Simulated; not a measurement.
## What other settings do to the phonons of Zn2C (model cell, started as cuprite)

Aim: a phonon run on Zn2C (model cell, started as cuprite) at the usual settings, then tests of other inputs against it.

Main program and level: unnamed code; DFT r2SCAN, scalar-relativistic, plane waves, PAW.

The structure was built from a prototype and need not be the compound's stable phase.

## Step 1: Starting point

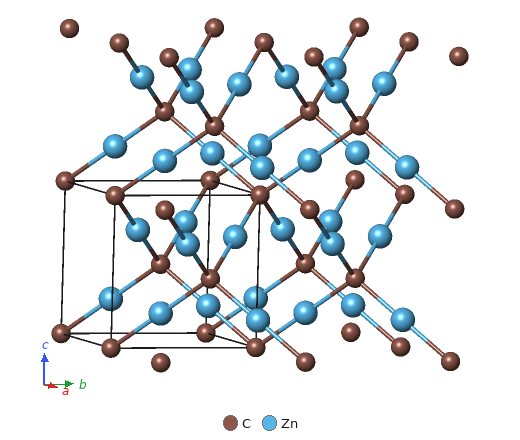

Start, viewed slightly off an axis; carbon brown, zinc blue. 2×2×2 cells are drawn. Bonds to atoms that aren't drawn are left out. Some periodic images of atoms are drawn too.

## Step 2: Phonons on a q mesh

The cell comes from relaxations at this level that are not shown. Stability and thermal properties need the whole zone. Linear response on a 2×2×2 q mesh gives force constants as far as a supercell of that size would.

The input, input.yaml:

```yaml
crystal:
  lattice:
    - [4.4504730746, 0.0, 0.0]
    - [0.0, 4.4504730746, 0.0]
    - [0.0, 0.0, 4.4504730746]
  atoms:
    - { symbol: C, position: [0.0, 0.0, 0.0] }
    - { symbol: C, position: [0.5, 0.5, 0.5] }
    - { symbol: Zn, position: [0.25, 0.25, 0.25] }
    - { symbol: Zn, position: [0.75, 0.75, 0.25] }
    - { symbol: Zn, position: [0.75, 0.25, 0.75] }
    - { symbol: Zn, position: [0.25, 0.75, 0.75] }
kpoints:
  mp_grid: { grid: [6, 6, 6] }
hamiltonian:
  xc: r2scan
scf:
  occupations: { method: fixed }
output:
  eigenvalues: true
phonons:
  method: dfpt
  dielectric: true
  rigid_motions: translations
  qmesh: [2, 2, 2]
  temperatures: { t_max: 1000, t_step: 50 }
  qpath:
    path:
      - [[0.0, 0.0, 0.0], [0.0, 0.5, 0.0], [0.5, 0.5, 0.0], [0.0, 0.0, 0.0], [0.5, 0.5, 0.5], [0.0, 0.5, 0.0]]
      - [[0.5, 0.5, 0.5], [0.5, 0.5, 0.0]]
    npoints: 10
```

On the command line:

```
dft run input.yaml --threads 8 --pin off --max-ram 14336MiB --backend cpu --events-out ev --progress --plain --runs-dir out
```

Numbers of over 12 decimals in the logs are rounded to 6 here.

The log of the run:

```text
Warning: phonons: the dynamical matrix that this run interpolates holds no multipole term above the dipole-dipole one, and a site of this crystal is no centre of inversion, so its interpolated transverse optical and acoustic branches and sound speeds can stay off near Gamma, and the density of states and the thermodynamics with them. What a run solves at a wave vector of phonons.qpoints, Gamma apart, where the deck admits one, is free of this, and under fd what a larger phonons.supercell samples
Engine: dft, aarch64-unknown-linux-gnu
Pseudopotentials: kind: paw
Pseudopotential: C, paw, valence charge 4, recommended cutoff 500 eV (meta_gga), C.paw
Pseudopotential: Zn, paw, valence charge 12, recommended cutoff 500 eV (meta_gga), Zn.paw
Functional definition: r2SCAN
  parameter k0 = 0.174
  parameter k1 = 0.065
  parameter a1 = 4.9479
  exchange = r2scan_x(k0 = k0, k1 = k1, a1 = a1)
  correlation = r2scan_c
Crystal: 6 atoms, lattice volume = 88.149 Å³
Basis set: ecut = 500 eV, 2205 PW (Γ), exchange–correlation on 180×180×180 points (125 copies of the dense FFT grid, shifted against one another)
Bands: 34, of which v1, the nominal top of the filled ones, is band 28 counted from 1 (27 counted from 0)
Symmetry: 48 space group operations
k-points: 68 of 216 (irreducible under 2 space group operations, time reversal used)
Non-local potential: C, projectors of the file, l = 0: 2, l = 1: 2, l = 2: 1
Non-local potential: Zn, projectors of the file, l = 0: 2, l = 1: 2, l = 2: 3, l = 3: 1
PAW form: soft (Blöchl's): semilocal exchange-correlation on the pseudo side does not see the compensation charge
PAW frozen core: C, regenerated for the run's functional (the file was generated under x = pbe(κ = 0.804, μ = 0.219515), c = pbe(β = 0.066725))
PAW frozen core: Zn, regenerated for the run's functional (the file was generated under x = pbe(κ = 0.804, μ = 0.219515), c = pbe(β = 0.066725))
PAW one-centre angular grid: C, 302 points (default); XC on 239 of its mesh's 2573 points in the sphere
PAW one-centre angular grid: Zn, 590 points (default); XC on 261 of its mesh's 2673 points in the sphere
Initial density: superposition of atomic densities (neutral atoms: chi_scale 0, normalization atom), corrected by the library's trained network
Initial wavefunctions: pseudopotential atomic-orbital guess
Functional: x = r2scan, c = r2scan; τ floored in thin density (d = 2e-4 eV/Å³)
SCF iter   1: F=—  HF=-13802.695899 eV  |F-HF|=—  |Δ(HF+E_count)|=         —  Δρ=1.75e-2  dr2=1.48e-1  dr2_τ=1.78e-1  ethr=1.77e-3  ⟨swp⟩=4.4  Hψ=8822  notcnv=0  defer=247
preconditioner: auto → Resta (q_TF=auto, 2.530 Å⁻¹)  ε∞=8.4  [insulator: Δε(μ)=0.972 eV  Ē_g=10.847 eV  n_scr=26 (ndim 8)  ℏωp=29.6 eV  f_vac=0.000  ε∞_Penn≈8.4]
SCF iter   2: F=—  HF=-13802.690973 eV  |F-HF|=—  |Δ(HF+E_count)|=   4.93e-3  Δρ=2.31e-3  dr2=2.05e-3  dr2_τ=1.38e-3  ethr=2.64e-4  ⟨swp⟩=2.0  Hψ=4918  notcnv=0  defer=234
SCF iter   3: F=—  HF=-13802.684161 eV  |F-HF|=—  |Δ(HF+E_count)|=   6.81e-3  Δρ=2.94e-3  dr2=4.15e-3  dr2_τ=3.96e-5  ethr=3.65e-6  ⟨swp⟩=2.5  Hψ=4281  notcnv=0  defer=266
SCF iter   4: F=—  HF=-13802.683094 eV  |F-HF|=—  |Δ(HF+E_count)|=   1.07e-3  Δρ=4.60e-4  dr2=1.14e-4  dr2_τ=3.42e-5  ethr=3.65e-6  ⟨swp⟩=2.0  Hψ=4130  notcnv=0  defer=266
SCF iter   5: F=—  HF=-13802.683144 eV  |F-HF|=—  |Δ(HF+E_count)|=   5.01e-5  Δρ=1.99e-4  dr2=1.90e-5  dr2_τ=9.52e-7  ethr=2.03e-7  ⟨swp⟩=2.0  Hψ=4084  notcnv=0  defer=128
SCF iter   6: F=—  HF=-13802.683174 eV  |F-HF|=—  |Δ(HF+E_count)|=   2.97e-5  Δρ=7.24e-5  dr2=4.70e-6  dr2_τ=4.97e-8  ethr=3.39e-8  ⟨swp⟩=2.0  Hψ=3865  notcnv=0  defer=127
SCF iter   7: F=—  HF=-13802.683176 eV  |F-HF|=—  |Δ(HF+E_count)|=   1.99e-6  Δρ=1.39e-5  dr2=1.96e-7  dr2_τ=1.60e-9  ethr=8.39e-9  ⟨swp⟩=2.1  Hψ=3830  notcnv=0  defer=127
SCF iter   8: F=—  HF=-13802.683176 eV  |F-HF|=—  |Δ(HF+E_count)|=   3.59e-8  Δρ=1.23e-6  dr2=1.55e-9  dr2_τ=3.00e-11  ethr=3.49e-10  ⟨swp⟩=2.0  Hψ=3977  notcnv=0  defer=127
SCF iter   9: F=-13802.683176 eV  HF=-13802.683176 eV  |F-HF|=5.82e-11  |Δ(HF+E_count)|=   1.52e-9  Δρ=2.87e-7  dr2=7.47e-11  dr2_τ=2.82e-12  ethr=1.00e-12  ⟨swp⟩=9.9  Hψ=16483  notcnv=0
SCF 1 converged in 9 iterations: F = -13802.683176 eV  dr2 = 7.47e-11
  greatest PAW one-centre occupation: 0.985 electrons in one spin orbital (limit 2), on the Zn atom at site 2 (counted from 0), in its partial waves of l = 2
DFPT response loops at Γ: preconditioner auto → Resta (q_TF=auto, 2.530 Å⁻¹)  ε∞=7.9 (no band partly filled); β = 1.00, the filter's whole step (`scf.mixing.beta` (0.50) is not read by the response loops at its default; to damp them type it under 1.00, their step now; it binds the ground state too); Broyden in place of MSR1
── the response to a field inside a basis, on 8×8×8 k-points: an SCF that follows is theirs, and a resumed run solves both again ──
Bands: 29, of which v1, the nominal top of the filled ones, is band 28 counted from 1 (27 counted from 0)
k-points: 20
Initial density: handed on by an earlier stage of this run
Initial wavefunctions: pseudopotential atomic-orbital guess (no wavefunctions were taken with the density)
Eigensolver: Dense (20 Hₖ)
SCF iter   1: F=—  HF=-13802.641032 eV  |F-HF|=—  |Δ(HF+E_count)|=         —  Δρ=1.66e-4  dr2=6.87e-6  dr2_τ=3.73e-6  ethr=1.00e-1
preconditioner: auto → Resta (q_TF=auto, 2.530 Å⁻¹)  ε∞=12.7  [insulator: Δε(μ)=1.239 eV  Ē_g=8.665 eV  n_scr=26 (ndim 8)  ℏωp=29.6 eV  f_vac=0.000  ε∞_Penn≈12.7]
SCF iter   2: F=—  HF=-13802.641030 eV  |F-HF|=—  |Δ(HF+E_count)|=   1.87e-6  Δρ=2.42e-4  dr2=2.69e-5  dr2_τ=7.51e-7  ethr=1.23e-8
SCF iter   3: F=—  HF=-13802.641029 eV  |F-HF|=—  |Δ(HF+E_count)|=   1.47e-6  Δρ=6.59e-5  dr2=2.07e-6  dr2_τ=1.25e-7  ethr=1.23e-8
SCF iter   4: F=—  HF=-13802.641027 eV  |F-HF|=—  |Δ(HF+E_count)|=   1.29e-6  Δρ=1.26e-5  dr2=1.65e-7  dr2_τ=4.47e-9  ethr=3.70e-9
SCF iter   5: F=-13802.641028 eV  HF=-13802.641028 eV  |F-HF|=5.81e-9  |Δ(HF+E_count)|=   2.28e-7  Δρ=8.12e-6  dr2=3.17e-8  dr2_τ=8.08e-9  ethr=2.95e-10
SCF 1 converged in 5 iterations: F = -13802.641028 eV  dr2 = 3.17e-8
  greatest PAW one-centre occupation: 0.985 electrons in one spin orbital (limit 2), on the Zn atom at site 4 (counted from 0), in its partial waves of l = 2
DFPT response loops at Γ: preconditioner auto → Resta (q_TF=auto, 2.530 Å⁻¹)  ε∞=7.0 (no band partly filled); β = 1.00, the filter's whole step (`scf.mixing.beta` (0.50) is not read by the response loops at its default; to damp them type it under 1.00, their step now; it binds the ground state too); Broyden in place of MSR1
[...]
NSCF: frozen V_eff on 224 k-points
DFPT response loops at q = (0, -0.5, -0.5) (fractional): mixed as the last ones told, above
NSCF: frozen V_eff on 136 k-points
DFPT response loops at q = (-0.5, -0.5, -0.5) (fractional): mixed as the last ones told, above
SCF converged after 9 iterations
Free energy (F): -13802.683176 eV
Harris-Foulkes:  -13802.683176 eV  (|F-HF|=5.82e-11)
Internal energy: -13802.683176 eV  (E = F + TS)
E sigma→0 (E₀):  -13802.683176 eV
Fermi energy:    6.885388 eV
--- Per-component energies (eV) ---
  E_band       = 75.793243
  E_kinetic    = 693.956609
  E_local      = -7059.669805  (includes V_loc(G=0)·N_el)
  E_nonlocal   = 2503.329508
  E_hartree    = 2940.643747
  E_xc         = -591.707791
  E_vxc        = -346.509862  (∫ρ·V_xc dr)
  E_paw        = -7578.641391  (= ΣΔE_a)
  E_vpaw       = -1615.601196  (= ΣTr[D̂ρ^β])
  E_aug_tail   = -0.000207  (compensation charges beyond the density's cutoff)
  E_vtau       = 19.000532  (kinetic-family band-sum trace: ∫τ·v_τ [+ j·A + Jᵃ·Aᵃ] dr)
  E_ewald      = -4709.813823
  E_core_change = -0.780022  (= ΣΔE_core)
  E_smearing   = -0.000000  (= −TS)
  E_closure    = 0.000000  (closes the sum)
  Σ components = -13802.683176   (vs F -13802.683176, Δ=0.00e0)
--- Band table (eV; the first three rows and the last of 68) ---
  k-point 0: bands = [... 24 lower, 5.5555, 6.4585, 6.4585, 6.4585, 7.8585, 7.8585, 9.4361, 15.1540, ... 2 higher]
  k-point 1: bands = [... 24 lower, 5.5935, 5.8142, 6.4771, 6.4771, 8.1410, 9.2000, 10.1287, 13.7800, ... 2 higher]
  k-point 2: bands = [... 24 lower, 5.6852, 5.6852, 6.4868, 6.4868, 8.9532, 11.3435, 11.3477, 11.8677, ... 2 higher]
  k-point 67: bands = [... 24 lower, 4.0197, 4.3311, 4.3311, 4.3311, 11.8277, 11.8277, 11.8277, 14.0088, ... 2 higher]
--- Phonons (Γ-DFPT): 2 representative perturbations + reference, on 68 of 216 k-points (Σ response iterations 16) ---
  k mesh reduced under 2 symmetry operations, with k and −k counted as one. Each operation leaves every solved perturbation unchanged. A smaller set is not considered because the functional reads the kinetic-energy density
  ASR residual: 9.119e-4 → 0.000e0 eV/Å²; symmetrization residual: 4.127e-7 eV/Å²
  ASR residual per site (eV/Å²): 9.12e-4 9.12e-4 7.39e-5 7.39e-5 7.39e-5 7.39e-5
  Γ frequencies (cm⁻¹): 0.00 0.00 0.00 84.41 84.41 84.41 148.59 148.59 148.59 169.29 169.29 332.94 603.59 603.59 603.59 673.22 673.22 673.22
  ε∞ (high-frequency dielectric tensor):
        9.902852     0.000000     0.000000
        0.000000     9.902852     0.000000
        0.000000     0.000000     9.902852
  ε⁰ (static dielectric tensor: ions relaxed, cell fixed):
       12.706848     0.000000     0.000000
        0.000000    12.706848    -0.000000
        0.000000    -0.000000    12.706848
  ε⁰ − ε∞ (ionic part):
        2.803997     0.000000     0.000000
        0.000000     2.803997    -0.000000
        0.000000    -0.000000     2.803997
  softest optical mode at Γ: 84.41 cm⁻¹; the repairs (sum rule, projections) moved no ω² at Γ by more than (4.56 cm⁻¹)²
  Born effective charges Z* (e; rows j = field, columns β = displacement):
    site 0:
        -2.74196   -0.00000   -0.00000
         0.00000   -2.74196   -0.00000
         0.00000   -0.00000   -2.74196
    site 1:
        -2.74196   -0.00000   -0.00000
         0.00000   -2.74196    0.00000
         0.00000   -0.00000   -2.74196
    site 2:
         1.37098    0.51762    0.51762
         0.51762    1.37098    0.51762
         0.51762    0.51762    1.37098
    site 3:
         1.37098    0.51762   -0.51762
         0.51762    1.37098   -0.51762
        -0.51762   -0.51762    1.37098
    site 4:
         1.37098   -0.51762    0.51762
        -0.51762    1.37098   -0.51762
         0.51762   -0.51762    1.37098
    site 5:
         1.37098   -0.51762   -0.51762
        -0.51762    1.37098    0.51762
        -0.51762    0.51762    1.37098
  Z* charge neutrality: 4.690e-3 e pre-enforcement
  solved inside a basis spanned on kpoints, on 8×8×8 k-points transformed towards the longest dipole: ε∞ is read to err by 3.5e-2, Z* by 1.4e-2 e (field_mesh: kpoints solves on kpoints); Z* is corrected for what the basis lacks
  optical modes at Γ without the LO–TO term, one row a degenerate level:
      ω (cm⁻¹)  modes    IR ((D/Å)²/amu)
         84.41      3             0.0000
        148.59      3             3.1081
        169.29      2             0.0000
        332.94      1             0.0000
        603.59      3             0.0000
        673.22      3            93.7678
  optical modes at Γ + LO–TO along q̂ = [1.0000, 0.0000, 0.0000]:
      ω (cm⁻¹)  modes    IR ((D/Å)²/amu)
         84.41      3             0.0000
        148.59      2             2.0721
        155.65      1             0.7460
        169.29      2             0.0000
        332.94      1             0.0000
        603.59      3             0.0000
        673.22      2            62.5119
[...]
optical modes at Γ + LO–TO along q̂ = [0.0000, 1.0000, 0.0000]:
      ω (cm⁻¹)  modes    IR ((D/Å)²/amu)
[...]
332.94      1             0.0000
        603.59      3             0.0000
        673.22      2            62.5119
        727.99      1            31.5460
  optical modes at Γ + LO–TO along q̂ = [0.0000, 0.0000, 1.0000]:
      ω (cm⁻¹)  modes    IR ((D/Å)²/amu)
         84.41      3             0.0000
        148.59      2             2.0721
        155.65      1             0.7460
        169.29      2             0.0000
        332.94      1             0.0000
        603.59      3             0.0000
        673.22      2            62.5119
        727.99      1            31.5460
--- Phonons (arbitrary-q DFPT): 4 irreducible q on the 2×2×2 mesh ---
  q = [0.0000, 0.0000, 0.0000] (star 1, of the zone-centre solve; hermiticity 5.03e-8, symmetrization 3.81e-9): -0.00 0.00 0.00 84.41 84.41 84.41 148.59 148.59 148.59 169.29 169.29 332.94 603.59 603.59 603.59 673.22 673.22 673.22
  q = [0.0000, 0.0000, -0.5000] (star 3, 4 solved perturbations in 284 linear systems a pass and spin channel, the states on 112 of 216 k-point pairs; hermiticity 2.64e-7, symmetrization 8.50e-13): 69.30 69.30 91.69 91.69 124.65 124.65 128.71 128.71 138.13 138.13 235.36 235.36 603.51 603.51 672.92 672.92 680.63 680.63
  q = [0.0000, -0.5000, -0.5000] (star 3, 4 solved perturbations in 284 linear systems a pass and spin channel, the states on 112 of 216 k-point pairs; hermiticity 1.48e-7, symmetrization 2.12e-13): 51.34 51.34 98.08 98.08 114.35 114.35 119.55 119.55 125.57 125.57 253.89 253.89 640.13 640.13 644.74 644.74 656.54 656.54
  q = [-0.5000, -0.5000, -0.5000] (star 1, 2 solved perturbations in 108 linear systems a pass and spin channel, the states on 68 of 216 k-point pairs; hermiticity 2.29e-7, symmetrization 1.69e-12): 72.59 72.59 72.59 78.70 78.70 78.70 114.22 114.22 181.45 181.45 181.45 339.32 587.19 587.19 587.19 706.62 706.62 706.62
  sum rule: each row above includes the acoustic sum rule's correction from the zone centre's row sums; it moved no ω² by more than (4.54 cm⁻¹)²
  mesh force constants: q→R imaginary residual 1.96e-17; ASR residual 9.119e-4 → 0.000e0 eV/Å²; symmetrization residual 1.776e-14 eV/Å²
  interpolated dispersion: 63 rows × 18 modes
  density of states and harmonic sums: on the 14×14×14 q-mesh, interpolated from the force constants of a 2×2×2 supercell (with the dipole–dipole term)
  largest difference from the sums on the solved wave vectors: F 9.53e-2 eV, S 1.28e-4 and C_V 3.21e-5 eV/K
  zero-point energy: 0.337155 eV/cell   skipped modes (ω ≤ 0): 3   left out of the sums: 6.07e-5 of the cell's modes: C_V's classical limit lies that fraction below 3 k_B per atom; for a crystal, a wire or a layer, F and S can be off by more, and a phonons.interpolated_qmesh denser along its periods is the remedy for the sampling
```

Wall time 4.6 min (8 threads of Arm Neoverse V1, shared host); peak memory 2.9 GiB; 35 min of CPU time.

This step gave:

```
gap on the k-mesh                                       : 0.9731 eV
volume per atom                                         : 14.69 Å³
sum-rule residual before enforcement                    : 9.12e-4 eV/Å²
miss of the charge sum rule                             : 0.004690 e
estimated error of the dielectric tensor                : 0.03488
estimated error of the Born charges                     : 0.01420 e
lowest frequency on the path                            : 0 cm⁻¹
point group                                             : m-3m
highest frequency on the path or at a solved wavevector : 728 cm⁻¹
mean frequency                                          : 302.2 cm⁻¹
Debye temperature (second moment)                       : 730 K
logarithmic mean frequency                              : 204.5 cm⁻¹
highest optical mode at the zone centre (no LO-TO term) : 673.2 cm⁻¹
lowest optical zone-centre mode                         : 84.41 cm⁻¹
mean high-frequency dielectric constant                 : 9.903
largest Born charge (third of the trace)                : -2.742 e
```

Frequencies (cm⁻¹) solved at each irreducible wavevector; negative means imaginary. Frequencies by wavevector, by row:

```
q in reciprocal lattice units  star  mode 1  mode 2  mode 3  mode 4  mode 16  mode 17  mode 18
                        0 0 0     1       0       0       0    84.4    673.2    673.2    673.2
                     0 0 -0.5     3    69.3    69.3    91.7    91.7    672.9    680.6    680.6
                  0 -0.5 -0.5     3    51.3    51.3    98.1    98.1    644.7    656.5    656.5
               -0.5 -0.5 -0.5     1    72.6    72.6    72.6    78.7    706.6    706.6    706.6
```

Symmetry leaves 4 wavevectors to solve. The lowest mode among them, the acoustic zeros apart, lies at q = (0, -0.5, -0.5) and is real, 51.3 cm⁻¹.

The log warns of the k mesh: “the force constants stand on the 6×6×6 k-mesh, whose period is 9.65 times the interband length at k = (0.0000, 0.0000, 0.0000), direct gap 1.400 eV, under 14: take them and everything formed from them as unconverged”.

(Continued in part 2 of 2.)

[Logs are printed without paths, hosts, clocks, repeated set-up lines and the standing remarks that a program may print on its own settings, such as how far it seeks lower states.]

[Hosts, paths, dates, database ids (printed as entryN), source tags and the programs' standing remarks are cut or masked in the printed files.]
